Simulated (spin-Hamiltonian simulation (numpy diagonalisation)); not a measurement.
# A boron centre at 1.1, 9.8 and 94 GHz

Powder spectra of a spin-1/2 centre with a boron nucleus, simulated with one spin Hamiltonian at three microwave frequencies and drawn against g in place of the field. Parameters: spin S = 1/2; g = 2.0246, 2.0229 and 2.0166 along x, y and z; A⊥(¹¹B) = 75.5 MHz and A∥(¹¹B) = 128 MHz. The lines are 0.8 mT wide (peak to peak).

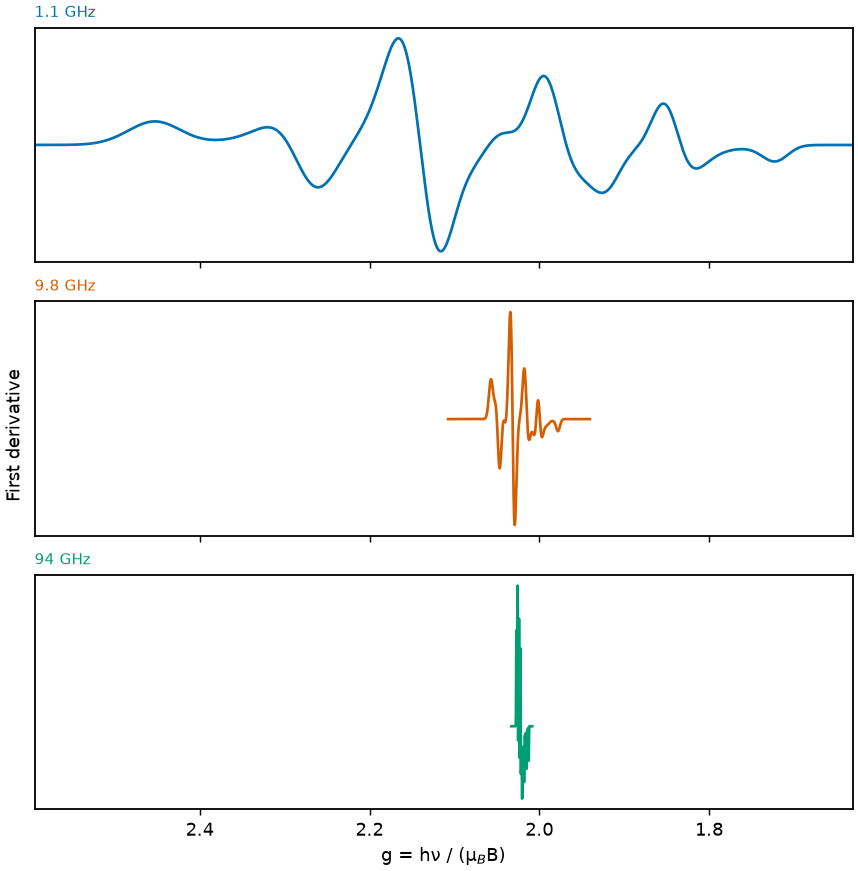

On this scale the two ends of the g tensor, 2.0246 and 2.0166, stay in place. In field they move apart in proportion to the frequency: 0.154 mT at 1.1 GHz and 13.2 mT at 94 GHz. The hyperfine splitting by ¹¹B is about the same in field at each frequency, so on the g scale it shrinks as the frequency grows. A fifth of natural boron is ¹⁰B, whose spin of 3 adds seven lines of its own.
